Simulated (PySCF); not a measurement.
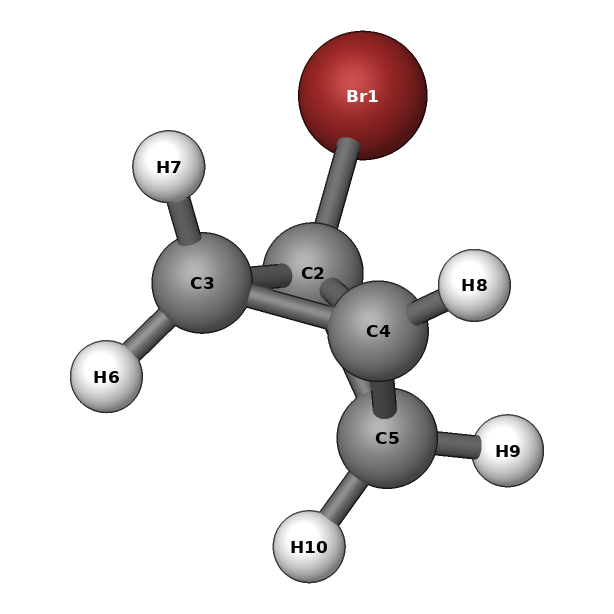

The questions are on isotropic NMR shieldings of the H atoms. The computed structure is the end point of a PBE0-D3(BJ)/def2-SVP optimisation. No frequency run is at hand to confirm it as a minimum. Method: GIAO KT2/pcSseg-2 NMR shielding, non-relativistic, gas phase (PySCF 2.14.0).

**Which H atom is the most shielded (lowest chemical shift)?**

H6, H10 (30.13 ppm).

**Which H atom is the least shielded (highest chemical shift)?**

H7, H9 (29.29 to 29.30 ppm).

**How wide is the range of H shifts?**

0.84 ppm.

List the isotropic NMR shieldings of the H atoms.

| atom | σ (ppm) |
| --- | --- |
| H6 | 30.13 |
| H7 | 29.29 |
| H8 | 29.50 |
| H9 | 29.30 |
| H10 | 30.13 |

The KT2/pcSseg-2 NMR shielding run behind this (10 atoms in its input) took 43 s of wall time on one thread (processor not recorded).
